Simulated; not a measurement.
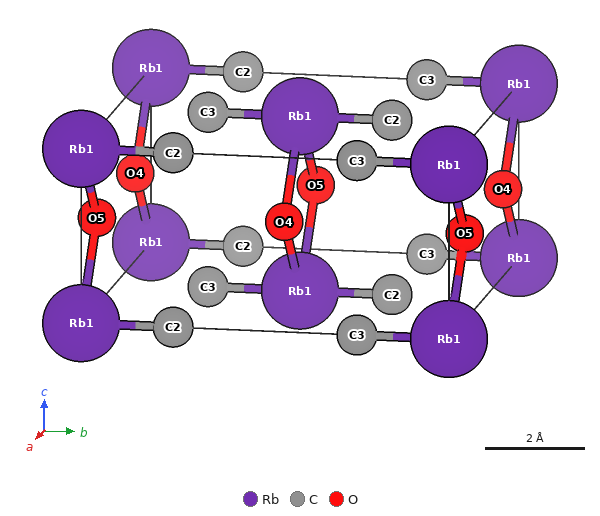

The structure (ball-and-stick view of the cell 2 times as large as that of the calculation, set on its symmetry axes, seen slightly off an axis; atoms are numbered from 1 in the order of the input). An atom can appear more than once, as a periodic image. Near neighbours in the periodic cell (some may lie outside the picture): Rb has 2 C at 1.89 Å and 4 O at 2.47 Å; C has 1 Rb at 1.89 Å; O has 2 Rb at 2.47 Å.

# Single-point calculation, with input and output: RbC₂O₂

The run: single-point calculation of RbC₂O₂ (5 atoms in the cell). Method and program: DFT PBE, scalar-relativistic, plane waves, PAW, spin-polarised.

The structure was made by swapping elements on the sites of another compound; it need not be a known phase. It belongs to a series of runs on one base structure; here: CdN2Cl2 type (Cmmm, No. 65). Figures and captions count atoms from 1; the log counts them from 0 in places.

## Input
```yaml
crystal:
  lattice:
    - [3.7365933763, -3.787198777, 0.0]
    - [3.7365933763, 3.787198777, 0.0]
    - [0.0, 0.0, 3.6180582033]
  atoms:
    - { symbol: Rb, position: [0.0, 0.0, 0.0] }
    - { symbol: C, position: [0.75, 0.25, 0.0], spin: 1.0 }
    - { symbol: C, position: [0.25, 0.75, 0.0], spin: 1.0 }
    - { symbol: O, position: [0.226, 0.226, 0.5], spin: 1.0 }
    - { symbol: O, position: [0.774, 0.774, 0.5], spin: 1.0 }
basis:
  ecutwfc: 420
kpoints:
  mp_grid: { grid: [4, 4, 6] }
hamiltonian:
  xc: pbe
scf:
  occupations: { method: gaussian, width: 0.1 }
  lower_state_search: "off"
output:
  forces: true
  stress: true
  eigenvalues: true
  populations: true
magnetization:
  spin_polarized: true
```

Command:
```bash
dft run input.yaml --threads 1 --pin off --max-ram 2560MiB --backend cpu --events-out ev --progress --plain --runs-dir out
```

## Output
```
Engine: dft, x86_64-unknown-linux-gnu
Pseudopotentials: kind: paw
Pseudopotential: Rb, paw, valence charge 9, recommended cutoff 420 eV (normal), Rb.paw
Pseudopotential: C, paw, valence charge 4, recommended cutoff 420 eV (normal), C.paw
Pseudopotential: O, paw, valence charge 6, recommended cutoff 420 eV (normal), O.paw
Functional definition: PBE
  parameter kappa = 0.804
  parameter beta = 0.06672455060314922
  exchange = pbe_x(kappa = kappa, mu = beta*pi^2/3)
  correlation = pbe_c(beta = beta)
Crystal: 5 atoms, lattice volume = 102.400 Å³
Basis set: ecut = 420 eV, 1965 PW (Γ), exchange–correlation on 72×72×50 points (8 copies of the dense FFT grid, shifted against one another)
Bands: 22, of which v1, the nominal top of the filled ones, is band 15 counted from 1 (14 counted from 0)
Symmetry: 8 space group operations
Space group: Cmmm (ITA 65), of the structure as read, at distance tolerance 4.7e-5 Å
Magnetic group: BNS 65.481 (UNI 579), of the structure as read, at distance tolerance 4.7e-5 Å
k-points: 28 of 96
Non-local potential: Rb, projectors of the file, l = 0: 3, l = 1: 2, l = 2: 2
Non-local potential: C, projectors of the file, l = 0: 2, l = 1: 2, l = 2: 1
Non-local potential: O, projectors of the file, l = 0: 2, l = 1: 2, l = 2: 1
PAW form: soft (Blöchl's): semilocal exchange-correlation on the pseudo side does not see the compensation charge
PAW one-centre angular grid: Rb, 110 points (default); XC on 64 Gauss nodes
PAW one-centre angular grid: C, 110 points (default); XC on 64 Gauss nodes
PAW one-centre angular grid: O, 110 points (default); XC on 64 Gauss nodes
Initial density: superposition of atomic densities (chi_scale 0.1, normalization cell, long waves kept (reshape's long-wave potential 0.02 eV rms))
Starting moments: Σ|m| = 4 μB on 4 of 5 sites
Initial wavefunctions: pseudopotential atomic-orbital guess
Functional: x = pbe(κ = 0.804, μ = 0.2195149727645171), c = pbe(β = 0.06672455060314922)
SCF iter   1: F=—  HF=-4881.986894 eV  |F-HF|=—  |Δ(HF+E_count)|=         —  Δρ=1.15e-1 (↑5.87e-2 ↓1.15e-1)  dr2=4.08e1  dr2_m=2.03e0  M=6.783 μB ∫|m|=6.786 μB  β_m=1.00  ethr=3.10e-3  ⟨swp⟩=9.4  Hψ=8034  notcnv=0
preconditioner: auto → Kerker (q_TF=auto, 2.211 Å⁻¹)  [metal: Δε(μ)=0.004 eV  Ē_g=9.965 eV  σ=0.100 eV  W_gap=0.02  n_scr=18 (ndim 8)  ℏωp=19.1 eV  f_vac=0.008  D(μ)=10.84/eV (n_scr^D=160)]
spin=Collinear: Kerker preconditioning applied to the charge; magnetization (m = ρ↑ − ρ↓) channel mixes plain (no charge-response kernel on spin).
SCF iter   2: F=—  HF=-4880.610319 eV  |F-HF|=—  |Δ(HF+E_count)|=    1.38e0  Δρ=1.29e-1 (↑5.73e-2 ↓1.29e-1)  dr2=3.29e1  dr2_m=4.53e0  M=1.384 μB ∫|m|=1.683 μB  β_m=0.30  ethr=3.10e-3  ⟨swp⟩=3.1  Hψ=3005  notcnv=0  defer=79
SCF iter   3: F=—  HF=-4879.168398 eV  |F-HF|=—  |Δ(HF+E_count)|=    1.44e0  Δρ=1.35e-2 (↑1.35e-2 ↓1.15e-2)  dr2=1.64e0  dr2_m=2.93e-2  M=4.741 μB ∫|m|=4.750 μB  β_m=0.30  ethr=3.10e-3  ⟨swp⟩=2.2  Hψ=2574  notcnv=0  defer=109
SCF iter   4: F=—  HF=-4878.825642 eV  |F-HF|=—  |Δ(HF+E_count)|=   3.43e-1  Δρ=9.94e-3 (↑9.94e-3 ↓6.44e-3)  dr2=2.19e-1  dr2_m=3.60e-2  M=4.890 μB ∫|m|=4.899 μB  β_m=0.30  ethr=3.10e-3  ⟨swp⟩=3.5  Hψ=2686  notcnv=0  defer=77
SCF iter   5: F=—  HF=-4878.856986 eV  |F-HF|=—  |Δ(HF+E_count)|=   3.13e-2  Δρ=8.21e-3 (↑8.21e-3 ↓5.54e-3)  dr2=1.38e-1  dr2_m=2.71e-2  M=4.955 μB ∫|m|=4.966 μB  β_m=0.30  ethr=7.57e-4  ⟨swp⟩=1.5  Hψ=1261  notcnv=0  defer=77
SCF iter   6: F=—  HF=-4878.857094 eV  |F-HF|=—  |Δ(HF+E_count)|=   1.08e-4  Δρ=7.08e-3 (↑3.10e-3 ↓7.08e-3)  dr2=1.03e-1  dr2_m=1.36e-2  M=4.747 μB ∫|m|=4.762 μB  β_m=0.30  ethr=4.77e-4  ⟨swp⟩=2.2  Hψ=1981  notcnv=0  defer=77
SCF iter   7: F=—  HF=-4878.872062 eV  |F-HF|=—  |Δ(HF+E_count)|=   1.50e-2  Δρ=4.51e-3 (↑3.71e-3 ↓4.51e-3)  dr2=1.02e-2  dr2_m=1.38e-2  M=4.985 μB ∫|m|=4.998 μB  β_m=1.00  ethr=3.55e-4  ⟨swp⟩=1.0  Hψ=1429  notcnv=0  defer=77
SCF iter   8: F=—  HF=-4878.898454 eV  |F-HF|=—  |Δ(HF+E_count)|=   2.64e-2  Δρ=4.16e-3 (↑4.16e-3 ↓3.44e-3)  dr2=2.13e-2  dr2_m=1.03e-2  M=5.234 μB ∫|m|=5.248 μB  β_m=1.00  ethr=3.53e-5  ⟨swp⟩=2.1  Hψ=1985  notcnv=0  defer=76
SCF iter   9: F=—  HF=-4878.909714 eV  |F-HF|=—  |Δ(HF+E_count)|=   1.13e-2  Δρ=2.81e-3 (↑2.81e-3 ↓1.48e-3)  dr2=8.41e-3  dr2_m=3.27e-3  M=5.339 μB ∫|m|=5.355 μB  β_m=0.30  ethr=3.53e-5  ⟨swp⟩=2.1  Hψ=1708  notcnv=0  defer=76
SCF iter  10: F=—  HF=-4878.918719 eV  |F-HF|=—  |Δ(HF+E_count)|=   9.01e-3  Δρ=5.17e-3 (↑2.09e-3 ↓5.17e-3)  dr2=5.09e-2  dr2_m=6.56e-3  M=5.155 μB ∫|m|=5.174 μB  β_m=0.30  ethr=2.90e-5  ⟨swp⟩=2.1  Hψ=1699  notcnv=0  defer=76
SCF iter  11: F=—  HF=-4878.918028 eV  |F-HF|=—  |Δ(HF+E_count)|=   6.91e-4  Δρ=1.39e-3 (↑1.39e-3 ↓1.38e-3)  dr2=2.67e-4  dr2_m=1.71e-3  M=5.311 μB ∫|m|=5.328 μB  β_m=1.00  ethr=2.90e-5  ⟨swp⟩=1.6  Hψ=1511  notcnv=0  defer=79
SCF iter  12: F=—  HF=-4878.921438 eV  |F-HF|=—  |Δ(HF+E_count)|=   3.41e-3  Δρ=1.86e-3 (↑1.86e-3 ↓1.69e-3)  dr2=7.59e-3  dr2_m=1.83e-3  M=5.423 μB ∫|m|=5.439 μB  β_m=1.00  ethr=9.20e-7  ⟨swp⟩=2.0  Hψ=2000  notcnv=0  defer=79
SCF iter  13: F=—  HF=-4878.922739 eV  |F-HF|=—  |Δ(HF+E_count)|=   1.30e-3  Δρ=1.65e-3 (↑1.65e-3 ↓1.25e-3)  dr2=8.55e-3  dr2_m=7.19e-4  M=5.474 μB ∫|m|=5.491 μB  β_m=1.00  ethr=9.20e-7  ⟨swp⟩=2.6  Hψ=2064  notcnv=0  defer=80
SCF iter  14: F=—  HF=-4878.923346 eV  |F-HF|=—  |Δ(HF+E_count)|=   6.07e-4  Δρ=1.40e-3 (↑1.40e-3 ↓7.77e-4)  dr2=6.29e-3  dr2_m=2.80e-4  M=5.494 μB ∫|m|=5.511 μB  β_m=0.30  ethr=9.20e-7  ⟨swp⟩=2.1  Hψ=1721  notcnv=0  defer=80
SCF iter  15: F=—  HF=-4878.923950 eV  |F-HF|=—  |Δ(HF+E_count)|=   6.05e-4  Δρ=1.40e-3 (↑1.40e-3 ↓8.51e-4)  dr2=6.74e-3  dr2_m=2.79e-4  M=5.502 μB ∫|m|=5.520 μB  β_m=1.00  ethr=9.20e-7  ⟨swp⟩=1.0  Hψ=1152  notcnv=0  defer=80
SCF iter  16: F=—  HF=-4878.923969 eV  |F-HF|=—  |Δ(HF+E_count)|=   1.81e-5  Δρ=1.09e-3 (↑1.09e-3 ↓5.59e-4)  dr2=3.86e-3  dr2_m=1.07e-4  M=5.502 μB ∫|m|=5.520 μB  β_m=0.30  ethr=9.20e-7  ⟨swp⟩=2.1  Hψ=1632  notcnv=0  defer=80
Mixer restart at iter 16: flushing history
spin-set hold released at iteration 16 (site moments' squared step at or under half its running peak, from the soft ceiling on): the magnetisation degrees of freedom join the quasi-Newton model from the next iteration; the mixer history was flushed
SCF iter  17: F=—  HF=-4878.924033 eV  |F-HF|=—  |Δ(HF+E_count)|=   6.43e-5  Δρ=1.71e-3 (↑6.02e-4 ↓1.71e-3)  dr2=2.47e-3  dr2_m=1.01e-3  M=5.435 μB ∫|m|=5.454 μB  β_m=0.25  ethr=9.20e-7  ⟨swp⟩=2.0  Hψ=1854  notcnv=0  defer=80
SCF iter  18: F=—  HF=-4878.923965 eV  |F-HF|=—  |Δ(HF+E_count)|=   6.74e-5  Δρ=7.47e-4 (↑4.33e-4 ↓7.47e-4)  dr2=1.66e-4  dr2_m=2.82e-4  M=5.461 μB ∫|m|=5.479 μB  β_m=0.16  ethr=9.20e-7  ⟨swp⟩=2.1  Hψ=1534  notcnv=0  defer=80
SCF iter  19: F=—  HF=-4878.924073 eV  |F-HF|=—  |Δ(HF+E_count)|=   1.08e-4  Δρ=6.03e-4 (↑3.36e-4 ↓6.03e-4)  dr2=1.02e-4  dr2_m=1.81e-4  M=5.459 μB ∫|m|=5.478 μB  β_m=0.14  ethr=5.71e-7  ⟨swp⟩=1.0  Hψ=1152  notcnv=0  defer=80
SCF iter  20: F=—  HF=-4878.924155 eV  |F-HF|=—  |Δ(HF+E_count)|=   8.18e-5  Δρ=3.72e-4 (↑2.71e-4 ↓3.72e-4)  dr2=5.00e-5  dr2_m=7.96e-5  M=5.460 μB ∫|m|=5.479 μB  β_m=0.45  ethr=3.53e-7  ⟨swp⟩=2.0  Hψ=1567  notcnv=0  defer=80
SCF iter  21: F=—  HF=-4878.924267 eV  |F-HF|=—  |Δ(HF+E_count)|=   1.11e-4  Δρ=5.92e-5 (↑4.25e-5 ↓5.92e-5)  dr2=4.21e-6  dr2_m=1.61e-6  M=5.453 μB ∫|m|=5.471 μB  β_m=0.73  ethr=1.72e-7  ⟨swp⟩=2.0  Hψ=1920  notcnv=0  defer=80
SCF iter  22: F=—  HF=-4878.924268 eV  |F-HF|=—  |Δ(HF+E_count)|=   1.84e-6  Δρ=2.82e-5 (↑2.11e-5 ↓2.82e-5)  dr2=1.32e-6  dr2_m=3.39e-7  M=5.454 μB ∫|m|=5.472 μB  β_m=0.87  ethr=1.45e-8  ⟨swp⟩=2.1  Hψ=1856  notcnv=0  defer=80
SCF iter  23: F=—  HF=-4878.924269 eV  |F-HF|=—  |Δ(HF+E_count)|=   4.06e-7  Δρ=1.25e-5 (↑8.56e-6 ↓1.25e-5)  dr2=2.76e-7  dr2_m=6.19e-8  M=5.454 μB ∫|m|=5.472 μB  β_m=0.93  ethr=4.56e-9  ⟨swp⟩=2.1  Hψ=1703  notcnv=0  defer=80
SCF iter  24: F=-4878.924269 eV  HF=-4878.924269 eV  |F-HF|=1.91e-8  |Δ(HF+E_count)|=   1.41e-7  Δρ=2.38e-6 (↑2.03e-6 ↓2.38e-6)  dr2=2.03e-8  dr2_m=1.89e-9  M=5.454 μB ∫|m|=5.472 μB  ethr=3.45e-10  ⟨swp⟩=7.1  Hψ=5518  notcnv=0
SCF 1 converged in 24 iterations: F = -4878.924269 eV  dr2 = 2.03e-8
  greatest PAW one-centre occupation: 0.980 electrons in one spin orbital (limit 2), on the Rb atom at site 0 (counted from 0), in its partial waves of l = 0
```

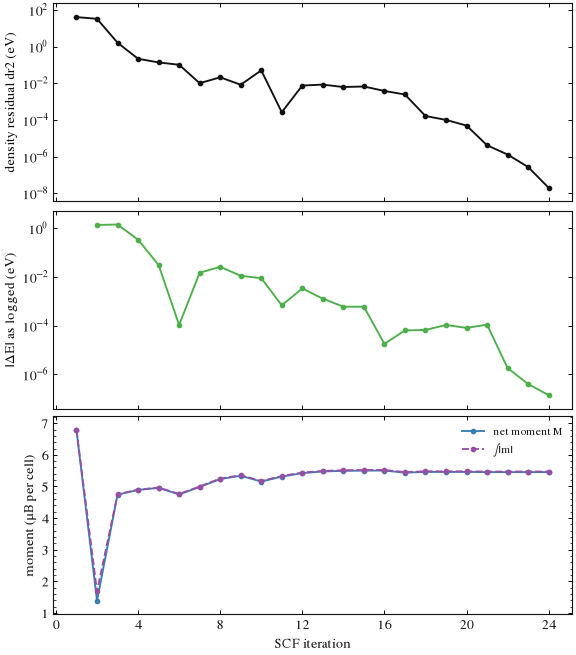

Convergence of the self-consistent field: density residual dr2, size of the energy change and magnetic moment against the SCF iteration. The residual falls unevenly and jumps up by a factor of two or more 3 times on the way down. The net moment goes from 6.8 to 5.5 μB per cell, with excursions between 1.4 and 6.8 on the way.

```
SCF converged after 24 iterations
Magnetization: 5.4540 μB (17.2270 up, 11.7730 down)
Absolute magnetization: 5.4708 μB (∫|ρ↑−ρ↓|, with the PAW one-centre terms)
Spin contamination: 0.0242 ħ² per cell (⟨S²⟩ above its minimum at these occupations)
Per-site moments (μB) at R_I (Å): [(0.09118184842321568, 0.7811097477562501), (0.7592490900163844, 0.7811097477562501), (0.7592490900163845, 0.7811097477562501), (1.3277814060288722, 1.020894191611077), (1.3277814060288728, 1.020894191611077)]
Free energy (F): -4878.924269 eV
Harris-Foulkes:  -4878.924269 eV  (|F-HF|=1.91e-8)
Internal energy: -4878.892312 eV  (E = F + TS)
E sigma→0 (E₀):  -4878.908291 eV
Entropy (-TS):   -0.031957 eV (-6.391 meV/atom)
Fermi energy:    0.823833 eV
--- Per-component energies (eV) ---
  E_band       = -202.610300
  E_kinetic    = 687.209688
  E_local      = -1837.235275  (includes V_loc(G=0)·N_el)
  E_nonlocal   = 330.994213
  E_hartree    = 579.685430
  E_xc         = -362.820182
  E_vxc        = -428.676689  (∫ρ·V_xc dr)
  E_paw        = -3126.904977  (= ΣΔE_a)
  E_vpaw       = -114.277489  (= ΣTr[D̂ρ^β])
  E_aug_tail   = 0.004549  (compensation charges beyond the density's cutoff)
  E_ewald      = -1149.825758
  E_smearing   = -0.031957  (= −TS)
  E_closure    = 0.000000  (closes the sum)
  Σ components = -4878.924269   (vs F -4878.924269, Δ=0.00e0)
--- Forces (eV/Å), atoms counted from 1 ---
  atom   1  Rb     0.00000000     0.00000000     0.00000000
  atom   2  C      0.00000000     4.16343523     0.00000000
  atom   3  C      0.00000000    -4.16343523     0.00000000
  atom   4  O      0.17270644     0.00000000     0.00000000
  atom   5  O     -0.17270644     0.00000000     0.00000000
  max |Σ_I F_I| component: 5.55e-17 eV/Å
--- Stress (GPa, compression-positive) ---
       -1.129582       0.000000       0.000000
        0.000000      22.367253       0.000000
        0.000000       0.000000       0.585071
  P = ⅓ Tr σ = 7.2742 GPa (72.742 kbar)
--- Band table (eV; the first three rows and the last of 56) ---
  k-point 0 ↑: bands = ["-25.7949", "-16.3364", "-16.1247", "-14.0212", "-9.0588", "-8.8498", "-8.0877", "-4.5869", "-2.1204", "-1.7491", "-1.5006", "-1.0102", "-0.8997", "-0.8176", "0.2674", "0.4865", "0.5035", "1.4025", "1.4369", "5.8189", "8.0687", "8.1710"]
  k-point 1 ↑: bands = ["-25.7669", "-16.2909", "-16.1998", "-13.9954", "-9.1467", "-8.9870", "-8.0304", "-4.5340", "-1.9710", "-1.6040", "-1.5895", "-1.0889", "-0.9971", "-0.8527", "0.2799", "0.3275", "0.4391", "1.1554", "1.4396", "5.8352", "8.5330", "8.7782"]
  k-point 2 ↑: bands = ["-25.7098", "-16.3529", "-16.1962", "-13.9428", "-9.2923", "-9.2606", "-7.9113", "-4.4200", "-1.7715", "-1.5740", "-1.5436", "-1.2446", "-1.1046", "-0.8040", "-0.0920", "-0.0700", "0.6200", "0.7328", "1.5334", "5.8688", "9.4322", "10.4204"]
  k-point 27 ↓: bands = ["-25.4716", "-14.3342", "-13.9586", "-13.1581", "-9.2106", "-8.9271", "-5.9440", "-2.9571", "-0.6412", "0.2350", "0.7486", "1.0011", "1.0756", "1.1163", "1.8719", "2.0492", "2.4543", "2.4630", "2.5955", "7.2636", "10.5476", "11.4165"]
--- Löwdin populations: 5 sites ---
  site symbol       q [e]    m [muB]
     0     Rb      7.4656     0.0665
     1      C      4.1665     1.2626
     2      C      4.1665     1.2626
     3      O      6.4491     1.4129
     4      O      6.4491     1.4129
  spilling = 0.010451 (of n_electrons = 29.000000)
```

## File populations.tsv
```
# site	symbol	l	j	q_up	q_dn
# orbitals = lowdin
# n_electrons = 29.000000
# spilling = 0.010451
0	Rb	0_4S	-	0.963593	0.916374
0	Rb	0_5S	-	0.148146	0.167982
0	Rb	1_4P	-	2.654331	2.615169
1	C	0_2S	-	0.943728	0.930951
1	C	1_2P	-	1.770850	0.520989
2	C	0_2S	-	0.943728	0.930951
2	C	1_2P	-	1.770850	0.520989
3	O	0_2S	-	0.977884	0.971432
3	O	1_2P	-	2.953146	1.546681
4	O	0_2S	-	0.977884	0.971432
4	O	1_2P	-	2.953146	1.546681
```

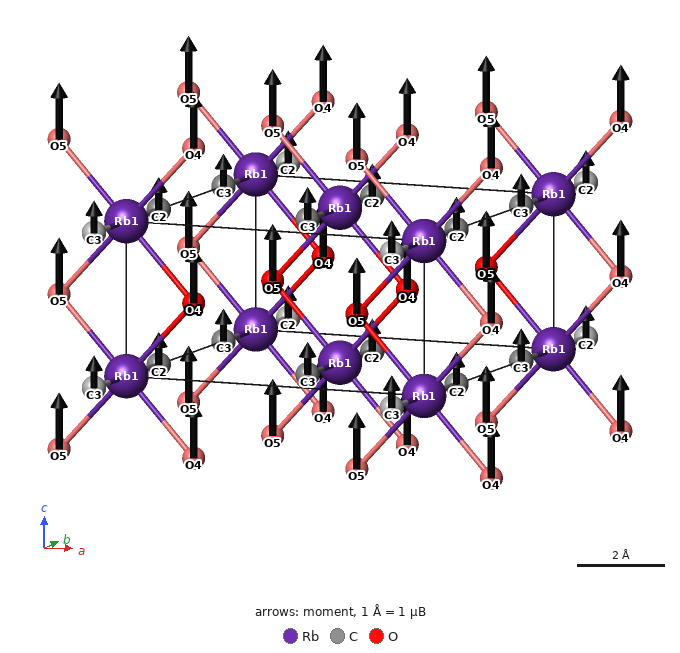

Magnetic moments of the sites as black arrows (ball-and-stick view of the cell 2 times as large as that of the calculation, set on its symmetry axes, seen slightly off an axis; neighbours outside the cell are drawn fainter; atoms are numbered from 1 in the order of the input); small moments hardly show. The run is collinear, so the axis drawn is arbitrary. Site moments: O4, O5 (1.33 μB); C2, C3 (0.76 μB); Rb1 (0.09 μB). They are counted near the atoms and needn't add up to the moment of the cell.

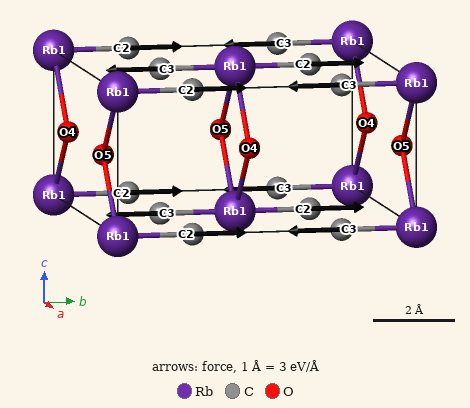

Forces on the atoms as black arrows (ball-and-stick view of the cell 2 times as large as that of the calculation, set on its symmetry axes, seen slightly off an axis; atoms are numbered from 1 in the order of the input); the smallest are left out. The largest act on C2, C3 (4.16 eV/Å). The geometry is not a stationary point of this energy.

## Summary

| quantity | value |
| --- | --- |
| outcome | converged |
| space group (tolerance 0.01 Å) | Cmmm (65) |
| electrons treated | 29 |
| free energy | −4878.9243 eV |
| Fermi energy | 0.824 eV |
| gap on the k-point mesh | none (metallic) |
| net moment of the cell | 5.45 μB |
| integrated absolute moment | 5.47 μB |
| pressure | 7.27 GPa |
| largest force (length of the vector) | 4.163 eV/Å |
| hardware | 1 thread of Oxide Virtual Turin-like (Zen 5), 32 GiB of memory available, shared host |
| wall time | 16 s |
| peak memory | 0.44 GiB |
